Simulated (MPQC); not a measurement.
# C2H2O (SMILES C=C=O): levels of theory compared

We compute a comparison of 6 runs (HF/STO-3G, HF/6-31G*, SVWN5/STO-3G, B3LYP/6-31G*, B3LYP/def2-SVP, PBE0/def2-SVP) of C2H2O. 

The results are computed with MPQC 2.3.1.

## Step 1: Starting point

The species is C2H2O (5 atoms), meant as a singlet with charge 0. As SMILES, `C=C=O`. The coordinates come from a PBE0-D4/def2-TZVP relaxation.

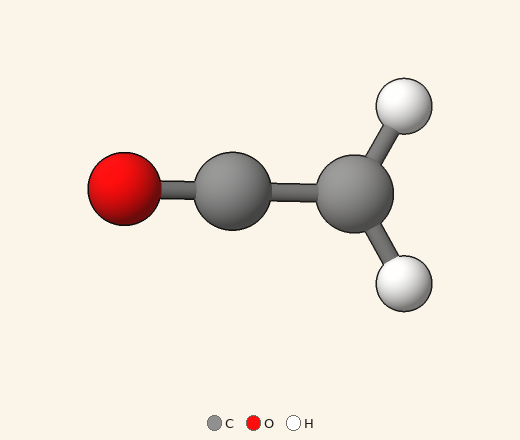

Viewed from a chosen angle; carbon grey, oxygen red, hydrogen white.

## Step 2: Energy and gradient at HF/STO-3G (run 1)

File input.in:

```
% emacs should use -*- KeyVal -*- mode
molecule<Molecule>: (
   symmetry = c1
   unit = bohr
   { atoms geometry } = {
      C  [ -0.68370291   0.52723359  -0.51154886 ]
      C  [ 1.01157039  -0.81220429   0.68502572 ]
      O  [ 2.51144602  -1.99744051   1.74365030 ]
      H  [ -2.27541923  -0.41063749  -1.37779932 ]
      H  [ -0.46959694   2.55377588  -0.61756250 ]
   }
)
basis<GaussianBasisSet>: (
   name = "STO-3G"
   molecule = $:molecule
   basisdir = "."
   puream = yes
)
mpqc: (
   checkpoint = no
   savestate = no
   restart = no
   do_energy = yes
   do_gradient = yes
   optimize = no
   mole<CLHF>: (
      molecule = $:molecule
      basis = $:basis
      total_charge = 0
      memory = 1000000000
      print_evals = yes
      print_npa = yes
      maxiter = 120
      value_accuracy = 1e-08
      guess_wavefunction<ExtendedHuckelWfn>: (
         molecule = $:molecule
         total_charge = 0
         multiplicity = 1
         basis<GaussianBasisSet>: (
            name = "STO-3G"
            molecule = $:molecule
         )
      )
   )
)
```

The basis set STO-3G is read from a file made from the Basis Set Exchange's data (not shown).

Started as:

```
$ mpqc input.in > input.out
```

Output:

```text
MPQC: Massively Parallel Quantum Chemistry
[...]
  CLSCF::init: total charge = 0
[...]
  nbasis = 17
[...]
  iter     1 energy = -149.2209808645 delta = 4.35633e-01
[...]
  LUMO is    12   A =   0.268204
  total scf energy = -149.7243096214
[...]
Value of the MolecularEnergy: -149.7243096214
  Gradient of the MolecularEnergy:
      1   -0.0049229338
      2    0.0038214063
      3   -0.0034702654
      4    0.0521064619
      5   -0.0411524148
      6    0.0367770861
      7   -0.0461553390
      8    0.0364654122
      9   -0.0325768172
     10   -0.0033793417
     11   -0.0042832315
     12   -0.0015697871
[...]
      symmetry = c1
[...]
```

Run time: 0.14 s. Hardware: 1 thread of Arm Neoverse V2, shared host.

## Step 3: Energy and gradient at HF/6-31G(d) (spherical functions) (run 2)

File job.in:

```
% emacs should use -*- KeyVal -*- mode
molecule<Molecule>: (
  symmetry = c1
  unit = angstrom
  { atoms geometry } = {
    C  [ -0.361800 0.279000 -0.270700 ]
    C  [ 0.535300 -0.429800 0.362500 ]
    O  [ 1.329000 -1.057000 0.922700 ]
    H  [ -1.204100 -0.217300 -0.729100 ]
    H  [ -0.248500 1.351400 -0.326800 ]
  }
)
basis<GaussianBasisSet>: (
  name = "6-31G*"
  molecule = $:molecule
  basisdir = "."
  puream = yes
)
mpqc: (
  checkpoint = no
  savestate = no
  restart = no
  do_energy = yes
  do_gradient = yes
  optimize = no
  mole<CLHF>: (
    molecule = $:molecule
    basis = $:basis
    total_charge = 0
    memory = 1000000000
    print_evals = yes
    print_npa = yes
    maxiter = 120
    value_accuracy = 1e-08
    guess_wavefunction<ExtendedHuckelWfn>: (
      molecule = $:molecule
      total_charge = 0
      multiplicity = 1
      basis<GaussianBasisSet>: (
        name = "STO-3G"
        molecule = $:molecule
      )
    )
  )
)
```

The basis set 6-31G* is read from a file made from the Basis Set Exchange's data (not shown).

Started as:

```
$ mpqc job.in > job.out
```

Output:

```text
MPQC: Massively Parallel Quantum Chemistry
[...]
  CLSCF::init: total charge = 0
[...]
  nbasis = 46
[...]
  iter     1 energy = -150.9438429707 delta = 1.40907e-01
[...]
  LUMO is    12   A =   0.139253
  total scf energy = -151.7238094184
[...]
Value of the MolecularEnergy: -151.7238094184
  Gradient of the MolecularEnergy:
      1    0.0024723719
      2   -0.0020100003
      3    0.0017482265
      4   -0.0149610571
      5    0.0118454995
      6   -0.0105591132
      7    0.0174604722
      8   -0.0138061003
      9    0.0123233568
     10   -0.0053492973
     11   -0.0027247726
     12   -0.0029605873
[...]
      symmetry = c1
[...]
```

Wall time 1.7 s (1 thread of Arm Neoverse V2, shared host).

Run 3 isn't shown in full; the table further down has it.

## Step 4: Energy and gradient at B3LYP/6-31G(d) (spherical functions) (run 4)

File job.in:

```
% C2H2O
molecule<Molecule>: (
   symmetry = c1
   unit = angstrom
   { atoms geometry } = {
      C  [ -0.361800     0.279000    -0.270700 ]
      C  [ 0.535300    -0.429800     0.362500 ]
      O  [ 1.329000    -1.057000     0.922700 ]
      H  [ -1.204100    -0.217300    -0.729100 ]
      H  [ -0.248500     1.351400    -0.326800 ]
   }
)
basis<GaussianBasisSet>: (
   name = "6-31G*"
   molecule = $:molecule
   basisdir = "."
   puream = yes
)
mpqc: (
   checkpoint = no
   savestate = no
   restart = no
   do_energy = yes
   do_gradient = yes
   optimize = no
   mole<CLKS>: (
      molecule = $:molecule
      basis = $:basis
      total_charge = 0
      memory = 1000000000
      print_evals = yes
      print_npa = yes
      maxiter = 120
      value_accuracy = 1e-08
      functional<StdDenFunctional>: ( name = "B3LYP" )
      integrator<RadialAngularIntegrator>: ( grid = xfine )
      guess_wavefunction<CLHF>: (
         molecule = $:molecule
         total_charge = 0
         memory = 1000000000
         value_accuracy = 1e-3
         basis<GaussianBasisSet>: (
            name = "3-21G"
            molecule = $:molecule
         )
      )
   )
)
```

The basis set 6-31G* is read from a file made from the Basis Set Exchange's data (not shown).

Started as:

```
$ mpqc job.in > job.out
```

Output:

```text
MPQC: Massively Parallel Quantum Chemistry
[...]
      CLSCF::init: total charge = 0
[...]
      nbasis = 31
[...]
      iter     1 energy = -149.5706496237 delta = 1.90689e-01
[...]
  Integrated electron density error = 0.000112606957
  iter     1 energy = -152.5167845888 delta = 1.44251e-01
  Integrated electron density error = 0.000017524318
  iter     2 energy = -152.5753651255 delta = 4.07402e-02
[...]
  Integrated electron density error = 0.000000009519
  iter    10 energy = -152.5950392879 delta = 1.12212e-06
  Integrated electron density error = 0.000000009523
  iter    11 energy = -152.5950392880 delta = 2.62752e-07
  Integrated electron density error = 0.000000009523
  iter    12 energy = -152.5950392880 delta = 2.56928e-08
[...]
  LUMO is    12   A =  -0.030706
  total scf energy = -152.5950392880
[...]
  Integrated electron density error = 0.000000008580
  Total Gradient:
[...]
Value of the MolecularEnergy: -152.5950392880
  Gradient of the MolecularEnergy:
      1    0.0055842024
      2   -0.0044640619
      3    0.0039454396
      4    0.0140585382
      5   -0.0110892522
      6    0.0099248618
      7   -0.0224573673
      8    0.0177372408
      9   -0.0158528927
     10    0.0020285905
     11   -0.0000821805
     12    0.0012540334
[...]
        symmetry = c1
[...]
```

Wall time 11 s (1 thread of Arm Neoverse V2, shared host).

Run 5 isn't shown in full; the table further down has it.

## Step 5: Energy and gradient at PBE0/def2-SVP (run 6)

File input.in:

```
molecule<Molecule>: (
   symmetry = c1
   unit = angstrom
   { atoms geometry } = {
      C  [ -0.361800     0.279000    -0.270700 ]
      C  [ 0.535300    -0.429800     0.362500 ]
      O  [ 1.329000    -1.057000     0.922700 ]
      H  [ -1.204100    -0.217300    -0.729100 ]
      H  [ -0.248500     1.351400    -0.326800 ]
   }
)
basis<GaussianBasisSet>: (
   name = "def2-SVP"
   molecule = $:molecule
   basisdir = "."
   puream = yes
)
mpqc: (
   checkpoint = no
   savestate = no
   restart = no
   do_energy = yes
   do_gradient = yes
   optimize = no
   mole<CLKS>: (
      molecule = $:molecule
      basis = $:basis
      total_charge = 0
      memory = 1000000000
      print_evals = yes
      print_npa = yes
      maxiter = 120
      value_accuracy = 1e-08
      functional<SumDenFunctional>: (
         a0 = 0.25
         coefs = [ 0.75 1 ]
         funcs: [ <PBEXFunctional>: () <PBECFunctional>: () ]
      )
      integrator<RadialAngularIntegrator>: ( grid = xfine )
      guess_wavefunction<CLHF>: (
         molecule = $:molecule
         total_charge = 0
         memory = 1000000000
         value_accuracy = 1e-3
         basis<GaussianBasisSet>: (
            name = "STO-2G"
            molecule = $:molecule
         )
      )
   )
)
```

The basis set def2-SVP is read from a file made from the Basis Set Exchange's data (not shown).

Started as:

```
$ mpqc input.in > input.out
```

Output:

```text
MPQC: Massively Parallel Quantum Chemistry
[...]
      CLSCF::init: total charge = 0
[...]
      nbasis = 17
[...]
      iter     1 energy = -144.9224223969 delta = 4.37042e-01
[...]
  Integrated electron density error = -0.000038046632
  iter     1 energy = -152.0537445325 delta = 1.43793e-01
  Integrated electron density error = 0.000025992312
  iter     2 energy = -152.3036385553 delta = 7.31595e-02
[...]
  Integrated electron density error = -0.000000135071
  iter    11 energy = -152.3120096748 delta = 2.84303e-07
  Integrated electron density error = -0.000000135071
  iter    12 energy = -152.3120096748 delta = 1.03070e-07
  Integrated electron density error = -0.000000135071
  iter    13 energy = -152.3120096748 delta = 3.21058e-08
[...]
  LUMO is    12   A =  -0.028945
  total scf energy = -152.3120096748
[...]
  Integrated electron density error = -0.000000136456
  Total Gradient:
[...]
Value of the MolecularEnergy: -152.3120096748
  Gradient of the MolecularEnergy:
      1    0.0019780298
      2   -0.0016162123
      3    0.0014006971
      4   -0.0006655135
      5    0.0005431864
      6   -0.0004713045
      7   -0.0068077668
      8    0.0053730570
      9   -0.0048035677
     10    0.0060075610
     11    0.0031900188
     12    0.0033108090
[...]
        symmetry = c1
[...]
```

Run time: 14 s. Hardware: 1 thread of Arm Neoverse V2, shared host.

## Step 6: The series

```csv
run,level,starting guess,integration grid,energy (Eh),HOMO energy (eV),LUMO energy (eV),HOMO–LUMO gap (eV),wall time
1,HF/STO-3G,huckel STO-3G,–,-149.724310,-7.42,7.30,14.72,0.14 s
2,HF/6-31G* (spherical functions),huckel STO-3G,–,-151.723809,-9.80,3.79,13.59,1.7 s
3,SVWN5/STO-3G,3-21G,xfine,-149.312173,-2.97,0.68,3.65,1.9 s
4,B3LYP/6-31G* (spherical functions),3-21G,xfine,-152.595039,-6.51,-0.84,5.67,11 s
5,B3LYP/def2-SVP,MINI (Huzinaga),xfine,-152.487948,-6.72,-1.02,5.70,13 s
6,PBE0/def2-SVP,STO-2G,xfine,-152.312010,-7.00,-0.79,6.21,14 s
```

## Step 7: Outcome

| quantity | value |
| --- | --- |
| run 6: total energy | -152.31201 Eh |
| run 6: HOMO energy | -7.00 eV |
| run 6: LUMO energy | -0.79 eV |
| run 6: HOMO–LUMO gap | 6.21 eV |
| run 6: largest force on an atom | 0.510 eV/Å |

In words: The HOMO–LUMO gap runs from 3.65 eV (SVWN5/STO-3G) to 14.72 eV (HF/STO-3G). Exact exchange widens orbital gaps. Totals of different functionals can't be ranked against each other. In runs 1, 3 the basis is minimal, so the values are rough. All runs together took 42 s, the longest 14 s.
